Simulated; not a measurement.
# Lu2Ge3: from a guess to a relaxed structure, part 2 of 4

Aim: relax a trial structure of Lu2Ge3 and see where it ends.

DFT PBE, scalar-relativistic, plane waves, PAW. The steps go on from the part before.

## (3) Coarse relaxation

File input.yaml:

```yaml
crystal:
  lattice:
    - [4.5096173, 0.0, 0.0]
    - [-2.25480865, 3.90544314, 0.0]
    - [0.0, 0.0, 6.17127311]
  atoms:
    - { symbol: Lu, position: [0.33333333, 0.66666667, 0.0] }
    - { symbol: Lu, position: [0.66666667, 0.33333333, 0.0] }
    - { symbol: Ge, position: [0.0, 0.0, 0.68440696] }
    - { symbol: Ge, position: [0.0, 0.0, 0.31559304] }
    - { symbol: Ge, position: [0.0, 0.0, 0.0] }
basis:
  ecutwfc: 420
kpoints:
  mp_grid: { grid: [6, 6, 4] }
hamiltonian:
  xc: pbe
scf:
  occupations: { method: gaussian, width: 0.1 }
  lower_state_search: "off"
output:
  forces: true
  stress: true
  eigenvalues: true
relax:
  adjacent_minimum: "off"
  f_tol: 0.04
  max_steps: 70
  cell: { stress_tol: 0.4 }
```

Started as:

```
$ dft run input.yaml --threads 1 --pin off --max-ram 2560MiB --backend cpu --events-out ev --progress --plain --runs-dir out
```

The log of the run:

```text
Warning: RAYON_NUM_THREADS=1 ignored (pool sized by the plan → 1); use --threads N
Engine: dft, aarch64-unknown-linux-gnu
Pseudopotentials: kind: paw
Pseudopotential: Lu, paw, valence charge 25, recommended cutoff 420 eV (normal), Lu.paw
Pseudopotential: Ge, paw, valence charge 14, recommended cutoff 420 eV (normal), Ge.paw
Functional definition: PBE
  parameter kappa = 0.804
  parameter beta = 0.06672455060314922
  exchange = pbe_x(kappa = kappa, mu = beta*pi^2/3)
  correlation = pbe_c(beta = beta)
Crystal: 5 atoms, lattice volume = 108.689 Å³
Basis set: ecut = 420 eV, 2127 PW (Γ), exchange–correlation on 64×64×90 points (8 copies of the dense FFT grid, shifted against one another)
Bands: 56, of which v1, the nominal top of the filled ones, is band 46 counted from 1 (45 counted from 0)
Symmetry: 24 space group operations
Space group: P6/mmm (ITA 191), of the structure as read, at distance tolerance 4.8e-5 Å
k-points: 21 of 144
Non-local potential: Lu, projectors of the file, l = 0: 3, l = 1: 2, l = 2: 2, l = 3: 3
Non-local potential: Ge, projectors of the file, l = 0: 2, l = 1: 2, l = 2: 3, l = 3: 1
PAW form: soft (Blöchl's): semilocal exchange-correlation on the pseudo side does not see the compensation charge
PAW one-centre angular grid: Lu, 590 points (default); XC on 64 Gauss nodes
PAW one-centre angular grid: Ge, 590 points (default); XC on 64 Gauss nodes
Initial density: superposition of atomic densities (neutral atoms: chi_scale 0, normalization atom), corrected by the library's trained network
Initial wavefunctions: pseudopotential atomic-orbital guess
Functional: x = pbe(κ = 0.804, μ = 0.2195149727645171), c = pbe(β = 0.06672455060314922)
SCF iter   1: F=—  HF=-42340.980330 eV  |F-HF|=—  |Δ(HF+E_count)|=         —  Δρ=9.68e-3  dr2=3.18e-1  ethr=1.77e-3  ⟨swp⟩=6.5  Hψ=5321  notcnv=0  defer=5
preconditioner: auto → LDOS  [metal: Δε(μ)=0.027 eV  Ē_g=18.035 eV  σ=0.100 eV  W_gap=0.15  n_scr=34 (ndim 8)  ℏωp=33.4 eV  f_vac=0.157  D(μ)=5.03/eV (n_scr^D=40)  β→1.0]
SCF iter   2: F=—  HF=-42340.930096 eV  |F-HF|=—  |Δ(HF+E_count)|=   5.02e-2  Δρ=3.61e-3  dr2=2.28e-2  ethr=3.46e-4  ⟨swp⟩=2.7  Hψ=2508  notcnv=0  defer=65
SCF iter   3: F=—  HF=-42340.934343 eV  |F-HF|=—  |Δ(HF+E_count)|=   4.25e-3  Δρ=3.18e-3  dr2=6.94e-3  ethr=2.48e-5  ⟨swp⟩=2.6  Hψ=2280  notcnv=0  defer=65
SCF iter   4: F=—  HF=-42340.928282 eV  |F-HF|=—  |Δ(HF+E_count)|=   6.06e-3  Δρ=1.62e-3  dr2=2.60e-3  ethr=7.54e-6  ⟨swp⟩=3.0  Hψ=3241  notcnv=0  defer=64
SCF iter   5: F=—  HF=-42340.927260 eV  |F-HF|=—  |Δ(HF+E_count)|=   1.02e-3  Δρ=7.03e-4  dr2=3.27e-4  ethr=2.83e-6  ⟨swp⟩=3.0  Hψ=2209  notcnv=0  defer=64
SCF iter   6: F=—  HF=-42340.927336 eV  |F-HF|=—  |Δ(HF+E_count)|=   7.60e-5  Δρ=3.39e-4  dr2=6.68e-5  ethr=3.55e-7  ⟨swp⟩=2.1  Hψ=2101  notcnv=0  defer=64
SCF iter   7: F=—  HF=-42340.927381 eV  |F-HF|=—  |Δ(HF+E_count)|=   4.48e-5  Δρ=9.15e-5  dr2=6.51e-6  ethr=7.26e-8  ⟨swp⟩=2.1  Hψ=2053  notcnv=0  defer=64
SCF iter   8: F=—  HF=-42340.927383 eV  |F-HF|=—  |Δ(HF+E_count)|=   1.88e-6  Δρ=3.04e-5  dr2=4.90e-7  ethr=7.08e-9  ⟨swp⟩=2.5  Hψ=2156  notcnv=0  defer=64
SCF iter   9: F=-42340.927383 eV  HF=-42340.927383 eV  |F-HF|=6.04e-8  |Δ(HF+E_count)|=   4.74e-7  Δρ=1.02e-5  dr2=7.23e-8  ethr=1.09e-10  ⟨swp⟩=14.4  Hψ=8384  notcnv=0
SCF 1 converged in 9 iterations: F = -42340.927383 eV  dr2 = 7.23e-8
relax step   1: F+E_penalty+E_count = -42340.92738330 eV  Δ(F+E_penalty+E_count) = +0.000e0 eV  max|allowed force component| = 8.188e0 eV/Å  Δτ_max = 0.0000 Å  P = +38.623 GPa  Ω = 108.689 Å³  (9 SCF iters, dr2 threshold 1.00e-7 eV, accepted)
Crystal: 5 atoms, lattice volume = 119.623 Å³
Basis set: ecut = 420 eV, 2331 PW (Γ), exchange–correlation on 64×64×90 points (8 copies of the dense FFT grid, shifted against one another)
Initial density: handed on by an earlier stage of this run
Initial wavefunctions: those handed on with the density
iter 1 solved again at ethr=1.27e-3 eV; its pass at ethr=3.10e-3 eV (dr2=1.17e0 eV) is discarded
SCF iter   1: F=—  HF=-42344.281932 eV  |F-HF|=—  |Δ(HF+E_count)|=         —  Δρ=1.38e-2  dr2=1.17e0  ethr=1.27e-3  ⟨swp⟩=2.1  Hψ=8392  notcnv=0
preconditioner: auto → LDOS  [metal: Δε(μ)=0.119 eV  Ē_g=17.695 eV  σ=0.100 eV  W_gap=0.48  n_scr=34 (ndim 8)  ℏωp=31.8 eV  f_vac=0.172  D(μ)=2.16/eV (n_scr^D=8)  β→1.0]
SCF iter   2: F=—  HF=-42344.105085 eV  |F-HF|=—  |Δ(HF+E_count)|=   1.77e-1  Δρ=5.50e-3  dr2=7.40e-2  ethr=1.27e-3  ⟨swp⟩=4.6  Hψ=2214  notcnv=0
SCF iter   3: F=—  HF=-42344.099613 eV  |F-HF|=—  |Δ(HF+E_count)|=   5.47e-3  Δρ=3.54e-3  dr2=1.14e-2  ethr=8.05e-5  ⟨swp⟩=3.0  Hψ=3209  notcnv=0  defer=62
SCF iter   4: F=—  HF=-42344.085377 eV  |F-HF|=—  |Δ(HF+E_count)|=   1.42e-2  Δρ=1.50e-3  dr2=2.60e-3  ethr=1.24e-5  ⟨swp⟩=3.8  Hψ=3332  notcnv=0  defer=62
SCF iter   5: F=—  HF=-42344.084571 eV  |F-HF|=—  |Δ(HF+E_count)|=   8.06e-4  Δρ=3.38e-4  dr2=1.43e-4  ethr=2.83e-6  ⟨swp⟩=3.0  Hψ=2570  notcnv=0  defer=52
SCF iter   6: F=—  HF=-42344.084555 eV  |F-HF|=—  |Δ(HF+E_count)|=   1.56e-5  Δρ=1.40e-4  dr2=2.22e-5  ethr=1.55e-7  ⟨swp⟩=3.0  Hψ=2863  notcnv=0  defer=52
SCF iter   7: F=—  HF=-42344.084557 eV  |F-HF|=—  |Δ(HF+E_count)|=   1.53e-6  Δρ=4.90e-5  dr2=1.92e-6  ethr=2.41e-8  ⟨swp⟩=2.8  Hψ=2312  notcnv=0  defer=52
SCF iter   8: F=-42344.084558 eV  HF=-42344.084558 eV  |F-HF|=5.71e-7  |Δ(HF+E_count)|=   1.57e-6  Δρ=1.74e-5  dr2=4.73e-7  ethr=5.43e-10  ⟨swp⟩=15.8  Hψ=9092  notcnv=0
SCF 2 converged in 8 iterations: F = -42344.084558 eV  dr2 = 4.73e-7
relax step   2: F+E_penalty+E_count = -42344.08455782 eV  Δ(F+E_penalty+E_count) = -3.157e0 eV  max|allowed force component| = 9.813e-1 eV/Å  Δτ_max = 0.0938 Å  P = +22.112 GPa  Ω = 119.623 Å³  energy of the carried Pulay correction = -4.202e-3 eV  (8 SCF iters, dr2 threshold 5.00e-7 eV, accepted)
Crystal: 5 atoms, lattice volume = 136.878 Å³
Basis set: ecut = 420 eV, 2621 PW (Γ), exchange–correlation on 64×64×90 points (8 copies of the dense FFT grid, shifted against one another)
iter 1 solved again at ethr=2.67e-3 eV; its pass at ethr=3.10e-3 eV (dr2=2.45e0 eV) is discarded
SCF iter   1: F=—  HF=-42346.120522 eV  |F-HF|=—  |Δ(HF+E_count)|=         —  Δρ=1.62e-2  dr2=2.45e0  ethr=2.67e-3  ⟨swp⟩=1.9  Hψ=8396  notcnv=0
preconditioner: auto → LDOS  [metal: Δε(μ)=0.031 eV  Ē_g=17.328 eV  σ=0.100 eV  W_gap=0.17  n_scr=34 (ndim 8)  ℏωp=29.8 eV  f_vac=0.196  D(μ)=3.32/eV (n_scr^D=22)  β→1.0]
SCF iter   2: F=—  HF=-42345.718357 eV  |F-HF|=—  |Δ(HF+E_count)|=   4.02e-1  Δρ=5.30e-3  dr2=7.07e-2  ethr=2.67e-3  ⟨swp⟩=4.2  Hψ=2338  notcnv=0
SCF iter   3: F=—  HF=-42345.742811 eV  |F-HF|=—  |Δ(HF+E_count)|=   2.45e-2  Δρ=5.59e-3  dr2=3.41e-2  ethr=7.69e-5  ⟨swp⟩=3.0  Hψ=3560  notcnv=0  defer=55
SCF iter   4: F=—  HF=-42345.709202 eV  |F-HF|=—  |Δ(HF+E_count)|=   3.36e-2  Δρ=3.40e-3  dr2=1.40e-2  ethr=3.71e-5  ⟨swp⟩=3.0  Hψ=3351  notcnv=0  defer=53
SCF iter   5: F=—  HF=-42345.699536 eV  |F-HF|=—  |Δ(HF+E_count)|=   9.67e-3  Δρ=6.80e-4  dr2=6.94e-4  ethr=1.53e-5  ⟨swp⟩=3.0  Hψ=2936  notcnv=0  defer=52
SCF iter   6: F=—  HF=-42345.699323 eV  |F-HF|=—  |Δ(HF+E_count)|=   2.14e-4  Δρ=1.95e-4  dr2=5.85e-5  ethr=7.55e-7  ⟨swp⟩=3.0  Hψ=3098  notcnv=0  defer=56
SCF iter   7: F=—  HF=-42345.699246 eV  |F-HF|=—  |Δ(HF+E_count)|=   7.64e-5  Δρ=7.06e-5  dr2=7.89e-6  ethr=6.35e-8  ⟨swp⟩=2.9  Hψ=2351  notcnv=0  defer=56
SCF iter   8: F=—  HF=-42345.699247 eV  |F-HF|=—  |Δ(HF+E_count)|=   1.19e-6  Δρ=3.09e-5  dr2=1.31e-6  ethr=8.57e-9  ⟨swp⟩=3.0  Hψ=2686  notcnv=0  defer=56
SCF iter   9: F=-42345.699247 eV  HF=-42345.699247 eV  |F-HF|=3.03e-8  |Δ(HF+E_count)|=   3.36e-7  Δρ=7.89e-6  dr2=6.33e-8  ethr=5.43e-10  ⟨swp⟩=13.9  Hψ=7866  notcnv=0
SCF 3 converged in 9 iterations: F = -42345.699247 eV  dr2 = 6.33e-8
relax step   3: F+E_penalty+E_count = -42345.69924707 eV  Δ(F+E_penalty+E_count) = -1.615e0 eV  max|allowed force component| = 1.283e-1 eV/Å  Δτ_max = 0.0113 Å  P = +9.692 GPa  Ω = 136.878 Å³  energy of the carried Pulay correction = -1.008e-2 eV  (9 SCF iters, dr2 threshold 5.00e-7 eV, accepted)
[... 14 lines left out ...]
relax step   4: F+E_penalty+E_count = -42346.30794275 eV  Δ(F+E_penalty+E_count) = -6.087e-1 eV  max|allowed force component| = 9.516e-2 eV/Å  Δτ_max = 0.0015 Å  P = +2.171 GPa  Ω = 153.250 Å³  energy of the carried Pulay correction = -1.495e-2 eV  (9 SCF iters, dr2 threshold 5.00e-7 eV, accepted)
[... 12 lines left out ...]
relax step   5: F+E_penalty+E_count = -42346.35013535 eV  Δ(F+E_penalty+E_count) = -4.219e-2 eV  max|allowed force component| = 8.582e-2 eV/Å  Δτ_max = 0.0025 Å  P = +0.174 GPa  Ω = 158.630 Å³  energy of the carried Pulay correction = -1.642e-2 eV  (7 SCF iters, dr2 threshold 5.00e-7 eV, accepted)
[... 9 lines left out ...]
relax step   6: F+E_penalty+E_count = -42346.35106374 eV  Δ(F+E_penalty+E_count) = -9.284e-4 eV  max|allowed force component| = 5.704e-2 eV/Å  Δτ_max = 0.0020 Å  P = -0.015 GPa  Ω = 159.068 Å³  energy of the carried Pulay correction = -1.654e-2 eV  (5 SCF iters, dr2 threshold 5.00e-7 eV, accepted)
[... 9 lines left out ...]
relax step   7: F+E_penalty+E_count = -42346.35137522 eV  Δ(F+E_penalty+E_count) = -3.115e-4 eV  max|allowed force component| = 4.966e-3 eV/Å  Δτ_max = 0.0034 Å  P = +0.001 GPa  Ω = 158.971 Å³  energy of the carried Pulay correction = -1.651e-2 eV  (5 SCF iters, dr2 threshold 2.03e-7 eV, accepted)
[... 14 lines left out ...]
relax step   8: F+E_penalty+E_count = -42346.47853220 eV  Δ(F+E_penalty+E_count) = -1.272e-1 eV  max|allowed force component| = 1.105e-2 eV/Å  Δτ_max = 0.0000 Å  P = +1.392 GPa  Ω = 158.971 Å³  stress off target by 1.90e0 GPa  SCF on the basis re-selected at this cell (its energy is not comparable with the rows above)  (9 SCF iters)
[... 13 lines left out ...]
relax step   9: F+E_penalty+E_count = -42346.50288691 eV  Δ(F+E_penalty+E_count) = -2.435e-2 eV  max|allowed force component| = 1.407e-2 eV/Å  Δτ_max = 0.0031 Å  P = -0.044 GPa  Ω = 165.434 Å³  energy of the carried Pulay correction = -1.400e-3 eV  (7 SCF iters, dr2 threshold 5.00e-7 eV, accepted)
Basis set: ecut = 420 eV, 3247 PW (Γ), exchange–correlation on 72×72×100 points (8 copies of the dense FFT grid, shifted against one another)
iter 1 solved again at ethr=7.93e-7 eV; its pass at ethr=3.10e-3 eV (dr2=7.30e-4 eV) is discarded
SCF iter   1: F=—  HF=-42346.469108 eV  |F-HF|=—  |Δ(HF+E_count)|=         —  Δρ=7.40e-4  dr2=2.33e-4  ethr=7.93e-7  ⟨swp⟩=4.0  Hψ=8964  notcnv=0
preconditioner: auto → LDOS  [metal: Δε(μ)=0.045 eV  Ē_g=16.833 eV  σ=0.100 eV  W_gap=0.24  n_scr=40 (ndim 8)  ℏωp=27.1 eV  f_vac=0.216  D(μ)=5.45/eV (n_scr^D=34)  β→1.0]
SCF iter   2: F=—  HF=-42346.504206 eV  |F-HF|=—  |Δ(HF+E_count)|=   3.51e-2  Δρ=1.08e-4  dr2=9.88e-5  ethr=2.53e-7  ⟨swp⟩=3.0  Hψ=1753  notcnv=0
SCF iter   3: F=—  HF=-42346.503987 eV  |F-HF|=—  |Δ(HF+E_count)|=   2.20e-4  Δρ=7.47e-5  dr2=3.24e-5  ethr=1.07e-7  ⟨swp⟩=2.0  Hψ=1672  notcnv=0
SCF iter   4: F=—  HF=-42346.504042 eV  |F-HF|=—  |Δ(HF+E_count)|=   5.54e-5  Δρ=5.72e-5  dr2=1.67e-5  ethr=3.52e-8  ⟨swp⟩=2.0  Hψ=1756  notcnv=0
SCF iter   5: F=—  HF=-42346.504100 eV  |F-HF|=—  |Δ(HF+E_count)|=   5.73e-5  Δρ=3.44e-5  dr2=4.31e-6  ethr=1.82e-8  ⟨swp⟩=2.0  Hψ=1628  notcnv=0
SCF iter   6: F=—  HF=-42346.504154 eV  |F-HF|=—  |Δ(HF+E_count)|=   5.45e-5  Δρ=5.49e-6  dr2=7.54e-8  ethr=4.68e-9  ⟨swp⟩=2.0  Hψ=1820  notcnv=0
SCF iter   7: F=—  HF=-42346.504154 eV  |F-HF|=—  |Δ(HF+E_count)|=   3.56e-7  Δρ=1.86e-6  dr2=1.57e-8  ethr=8.19e-11  ⟨swp⟩=2.2  Hψ=2252  notcnv=0
SCF iter   8: F=-42346.504155 eV  HF=-42346.504155 eV  |F-HF|=1.99e-9  |Δ(HF+E_count)|=   6.13e-8  Δρ=3.81e-7  dr2=2.38e-10  ethr=3.48e-12  ⟨swp⟩=6.3  Hψ=6695  notcnv=0
SCF 10 converged in 8 iterations: F = -42346.504155 eV  dr2 = 2.38e-10
relax step  10: F+E_penalty+E_count = -42346.50415452 eV  Δ(F+E_penalty+E_count) = -1.268e-3 eV  max|allowed force component| = 1.395e-2 eV/Å  Δτ_max = 0.0000 Å  P = -0.052 GPa  Ω = 165.434 Å³  stress off target by 1.58e-1 GPa  SCF on the basis re-selected at this cell (its energy is not comparable with the rows above)  (8 SCF iters)
basis re-selected at this cell: Δ(F+E_penalty+E_count) = -1.268e-3 eV, ΔP = -0.007 GPa vs the last step (what re-selecting the basis moved, of the pressure what is left beyond the Pulay correction that the steps carried, after the strain that the cell walked since its last selection, with what the two solves' SCF thresholds leave and, on support functions, any second-order correction that the steps lacked; it is no measure of the basis error at this ecutwfc). The dense FFT grid was sized anew with the basis: this SCF ran on 36×36×50 points, the steps before it on 36×36×48, so part of this shift can come from that change (see relax.cell in the input reference). This SCF's stress stands 1.58e-1 GPa from its target on what of the cell is left free (relax.cell.stress_tol is 4.00e-1 GPa) and its largest allowed force component is 1.40e-2 eV/Å (relax.f_tol is 4.00e-2 eV/Å): within both
SCF converged after 8 iterations
Free energy (F): -42346.504155 eV
Harris-Foulkes:  -42346.504155 eV  (|F-HF|=1.99e-9)
Internal energy: -42346.476725 eV  (E = F + TS)
E sigma→0 (E₀):  -42346.490440 eV
Entropy (-TS):   -0.027429 eV (-5.486 meV/atom)
Fermi energy:    7.430452 eV
--- Per-component energies (eV) ---
  E_band       = -844.966187
  E_kinetic    = 1168.236510
  E_local      = -27455.887357  (includes V_loc(G=0)·N_el)
  E_nonlocal   = 2404.180885
  E_hartree    = 11985.041863
  E_xc         = -660.316609
  E_vxc        = -706.502906  (∫ρ·V_xc dr)
  E_paw        = -20803.149614  (= ΣΔE_a)
  E_vpaw       = -225.078004  (= ΣTr[D̂ρ^β])
  E_aug_tail   = 0.001110  (compensation charges beyond the density's cutoff)
  E_ewald      = -8984.583514
  E_smearing   = -0.027429  (= −TS)
  E_closure    = -0.000000  (closes the sum)
  Σ components = -42346.504155   (vs F -42346.504155, Δ=0.00e0)
--- Forces (eV/Å), atoms counted from 1 ---
  atom   1  Lu     0.00000000    -0.00000000    -0.00000000
  atom   2  Lu    -0.00000000     0.00000000     0.00000000
  atom   3  Ge     0.00000000    -0.00000000    -0.01395433
  atom   4  Ge    -0.00000000     0.00000000     0.01395433
  atom   5  Ge    -0.00000000     0.00000000     0.00000000
  max |Σ_I F_I| component: 6.31e-30 eV/Å
--- Stress (GPa, compression-positive) ---
        0.001428      -0.000000       0.000000
        0.000000       0.001428       0.000000
        0.000000       0.000000      -0.157782
  P = ⅓ Tr σ = -0.0516 GPa (-0.516 kbar)
--- Band table (eV; the first three rows and the last of 21) ---
  k-point 0: bands = ["-49.3797", "-49.2734", "-20.3860", "-20.3860", "-20.1717", "-19.9890", "-19.6931", "-19.6931", "-17.6130", "-17.3486", "-17.3486", "-17.3387", "-17.3387", "-17.2736", "-17.2736", "-17.2622", "-17.2622", "-17.2342", "-17.2274", "-17.2060", "-17.2060", "-17.1947", "-17.1947", "-3.5303", "-0.5348", "-0.3138", "1.7993", "1.8166", "1.8417", "1.8478", "1.8478", "1.8740", "1.8740", "1.8933", "1.8933", "1.8939", "1.8939", "1.9070", "1.9716", "1.9815", "4.2916", "4.2916", "6.5138", "7.1747", "8.0093", "8.0093", "8.1102", "8.1102", "8.1814", "8.1814", "8.2875", "8.9029", "8.9029", "10.3175", "10.3872", "10.5640"]
  k-point 1: bands = ["-49.3797", "-49.2734", "-20.3860", "-20.3860", "-20.1717", "-19.9890", "-19.6931", "-19.6931", "-17.5799", "-17.3793", "-17.3793", "-17.3562", "-17.2948", "-17.2948", "-17.2730", "-17.2730", "-17.2628", "-17.2628", "-17.2079", "-17.2079", "-17.2059", "-17.2059", "-17.1385", "-3.4158", "-1.5677", "1.1083", "1.8006", "1.8166", "1.8478", "1.8478", "1.8509", "1.8740", "1.8740", "1.8933", "1.8933", "1.8938", "1.8938", "1.9070", "1.9716", "1.9815", "4.3365", "4.3365", "5.3340", "6.6140", "7.1919", "7.1919", "8.1633", "8.1633", "8.9122", "8.9122", "9.0497", "9.2324", "9.2324", "9.8566", "10.4349", "11.9495"]
  k-point 2: bands = ["-49.3797", "-49.2734", "-20.3860", "-20.3860", "-20.1717", "-19.9890", "-19.6931", "-19.6931", "-17.5080", "-17.4620", "-17.3921", "-17.3921", "-17.2725", "-17.2725", "-17.2635", "-17.2635", "-17.2527", "-17.2527", "-17.2373", "-17.2373", "-17.2058", "-17.2058", "-17.1047", "-3.2534", "-2.0730", "1.7906", "1.8166", "1.8197", "1.8478", "1.8478", "1.8740", "1.8740", "1.8933", "1.8933", "1.8936", "1.8936", "1.9070", "1.9716", "1.9815", "2.6822", "3.5230", "4.3855", "4.3855", "6.6677", "6.8581", "6.8581", "8.1459", "8.1459", "8.9208", "8.9208", "9.3467", "9.3874", "10.1639", "10.1639", "10.4857", "11.2051"]
  k-point 20: bands = ["-49.3268", "-49.3268", "-20.4844", "-20.0810", "-20.0810", "-20.0453", "-20.0453", "-19.5863", "-17.5053", "-17.4619", "-17.3918", "-17.3918", "-17.2723", "-17.2723", "-17.2639", "-17.2639", "-17.2528", "-17.2528", "-17.2371", "-17.2371", "-17.2156", "-17.2156", "-17.1024", "-2.7512", "-1.9577", "1.8192", "1.8395", "1.8461", "1.8461", "1.8486", "1.8486", "1.8628", "1.8628", "1.9093", "1.9093", "1.9131", "1.9137", "1.9137", "1.9326", "3.1179", "3.4204", "3.7863", "3.7863", "5.6151", "5.6151", "7.6912", "7.6912", "7.9166", "8.4200", "8.4200", "8.6045", "9.6448", "9.6448", "11.3598", "11.3598", "12.5062"]
--- Relaxed structure (8 steps of the walk, 8 accepted, 2 SCFs on fresh bases) ---
  F+E_penalty+E_count = -42346.50415452 eV   max|allowed force component| = 1.395e-2 eV/Å   (the final SCF, on the basis selected at the relaxed cell)
  cell:  # Å, volume = 165.4344 Å³
    - [5.124543121734381, 6.24838650039337e-33, 0.0]
    - [-2.5622715608671904, 4.437984526210785, 2.2769131570595485e-17]
    - [0.0, 3.5979151227145134e-17, 7.274194264863124]
  atoms:
    - { symbol: Lu, position: [0.33333333333333326, 0.6666666666666665, -5.621930661813874e-20] }
    - { symbol: Lu, position: [0.6666666666666666, 0.33333333333333326, -5.621930661813816e-20] }
    - { symbol: Ge, position: [-2.263540532894199e-19, -4.527081065788398e-19, 0.6689239695889712] }
    - { symbol: Ge, position: [2.2635405328941934e-19, 4.527081065788387e-19, 0.3310760304110288] }
    - { symbol: Ge, position: [-6.872832263650547e-35, 4.6540080577986006e-35, -5.621930661813822e-20] }
```

Run time: 4.4 min. Hardware: 1 thread of Arm Neoverse N1, shared host; peak memory 0.5 GiB.

Relaxation path:

| step | energy from step 1 (eV/cell) | largest force component (eV/Å) | pressure (GPa) | volume (Å³) |
| --- | --- | --- | --- | --- |
| 1 | 0.0000 | 8.1876 | 38.62 | 108.69 |
| 2 | -3.1572 | 0.9813 | 22.11 | 119.62 |
| 3 | -4.7719 | 0.1283 | 9.69 | 136.88 |
| 4 | -5.3806 | 0.0952 | 2.17 | 153.25 |
| 5 | -5.4228 | 0.0858 | 0.17 | 158.63 |
| 6 | -5.4237 | 0.0570 | -0.02 | 159.07 |
| 7 | -5.4240 | 0.0050 | 0.00 | 158.97 |
| 8 | -5.5511 | 0.0110 | 1.39 | 158.97 |
| 9 | -5.5755 | 0.0141 | -0.04 | 165.43 |
| 10 | -5.5768 | 0.0140 | -0.05 | 165.43 |

Step 1 is the start. Steps 8, 10 each repeat the geometry before them on a plane-wave basis chosen anew, so the energy can jump there without any move.

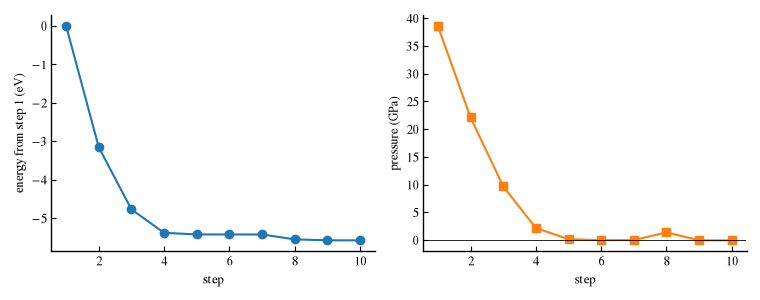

Energy and pressure along the relaxation.

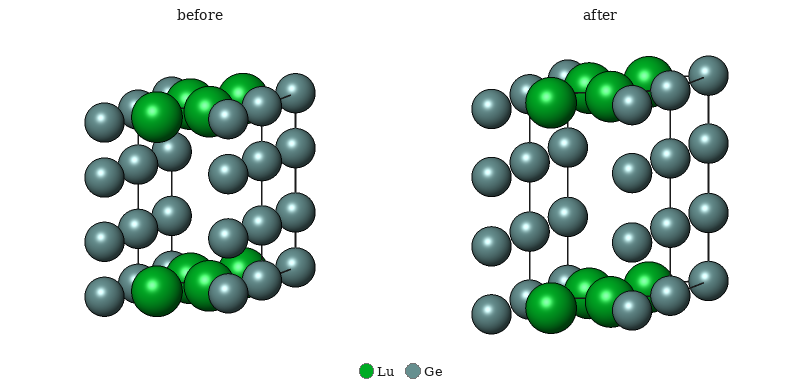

The structure before (left) and after (right) the relaxation, drawn at the same scale.

|  | before | after | change |
| --- | --- | --- | --- |
| a (Å) | 4.510 | 5.125 | +13.6 % |
| b (Å) | 4.510 | 5.125 | +13.6 % |
| c (Å) | 6.171 | 7.274 | +17.9 % |
| volume (Å³/atom) | 21.74 | 33.09 | +52.2 % |
| shortest distance (Å) | 1.948 | 2.408 | +23.7 % |
| space group (0.01 Å) | P6/mmm | P6/mmm | same |

The run keeps the 24 symmetry operations of the start, so it could not have lowered the symmetry.

[end of part 2 of 4]
